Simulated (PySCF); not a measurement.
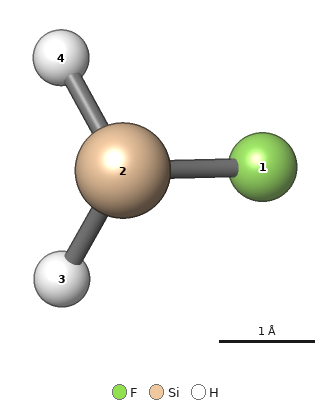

Fig. 1: The structure (ball-and-stick view, seen at a tilt; atoms are numbered from 1 in the order of the input). Bond lengths as drawn: F–Si 1.72 Å and H–Si 1.53 Å.

SiH2F (charge −1): NMR shielding calculation

The run: NMR shielding calculation of SiH2F, charge −1, SMILES F[SiH2-]. Method and program: GIAO PBE0/pcSseg-1 NMR shielding, non-relativistic, gas phase (PySCF 2.14.0).

The geometry comes from this level: GFN2-xTB. Figures and captions count atoms from 1; the log counts them from 0 in places.

### Input
```
{"job": {"kind": "nmr", "xc": "PBE0", "basis": "pcSseg-1"}, "charge": -1, "multiplicity": 1}
F      1.422592    -0.267633    -0.186168
Si    -0.089210     0.018081     0.586562
H     -0.879277    -1.017965    -0.212076
H     -0.443871     1.272291    -0.211173
```

The first line tells a small driver script what to run in PySCF; the rest is the geometry in Å.

Machine: 1 CPU thread, shared host.

Run as:
```bash
OMP_NUM_THREADS=1 python <driver script> task.json out
```

### What the program printed
```
coarse grid: 3952 points
cycle   1  E = -390.2512733676  dE = -1.575e-01  |g| = 5.845e-01  |ddm| = 1.685e+00
cycle   2  E = -390.1910770974  dE =  6.020e-02  |g| = 9.082e-01  |ddm| = 1.669e+00
cycle   3  E = -390.3140387509  dE = -1.230e-01  |g| = 3.855e-02  |ddm| = 8.827e-01
cycle   4  E = -390.3145124671  dE = -4.737e-04  |g| = 1.792e-02  |ddm| = 1.145e-01
cycle   5  E = -390.3145865279  dE = -7.406e-05  |g| = 2.484e-03  |ddm| = 2.987e-02
cycle   6  E = -390.3145874896  dE = -9.617e-07  |g| = 2.281e-04  |ddm| = 4.231e-03
final grid: 34280 points
cycle   7  E = -390.3313091642  dE = -6.329e-06  |g| = 1.208e-03  |ddm| = 5.335e-03
cycle   8  E = -390.3313092135  dE = -4.932e-08  |g| = 7.891e-04  |ddm| = 1.328e-03
cycle   9  E = -390.3313092797  dE = -6.611e-08  |g| = 2.918e-04  |ddm| = 7.436e-04
cycle  10  E = -390.3313092916  dE = -1.194e-08  |g| = 3.757e-05  |ddm| = 2.178e-04
cycle  11  E = -390.3313092918  dE = -2.421e-10  |g| = 6.240e-06  |ddm| = 6.133e-05
```

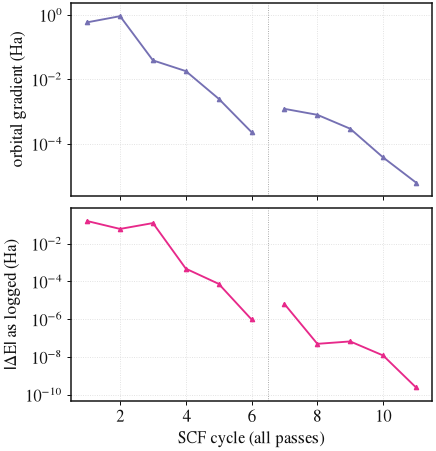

Fig. 2: Convergence of the self-consistent field: orbital gradient and size of the energy change against the SCF cycle. The dotted line marks the change from a coarse to the final integration grid. The first 6 cycles use a coarse grid, the final grid takes over at cycle 7, and the field converges after 11 cycles in all.

```
converged SCF energy = -390.3313092918

GIAO shielding tensors (ppm)
atom      isotropic    diamagn.    paramagn.     s11        s22        s33       span
  0 F      489.496     475.423      14.073    361.870    451.045    655.573    293.703
  1 Si     294.623     875.705    -581.082      1.165    368.900    513.804    512.640
  2 H       24.590      30.009      -5.419     18.199     25.713     29.859     11.660
  3 H       24.592      30.011      -5.419     18.203     25.708     29.866     11.663
```

### Summary

```tsv
quantity	value
outcome	converged
total energy	−390.331309 hartree
HOMO	0.66 eV
LUMO	6.01 eV
isotropic shielding, F	489.5 ppm
isotropic shielding, Si	294.6 ppm
isotropic shielding, H	24.6 ppm
wall time	1.5 s
peak memory	0.27 GiB
```

### Remarks

The highest filled orbital lies above zero: either the extra electron isn't bound at this level, or the self-interaction error of the functional lifts the level.

Hardware: one thread of Arm Neoverse V2. The machine was shared with other jobs.
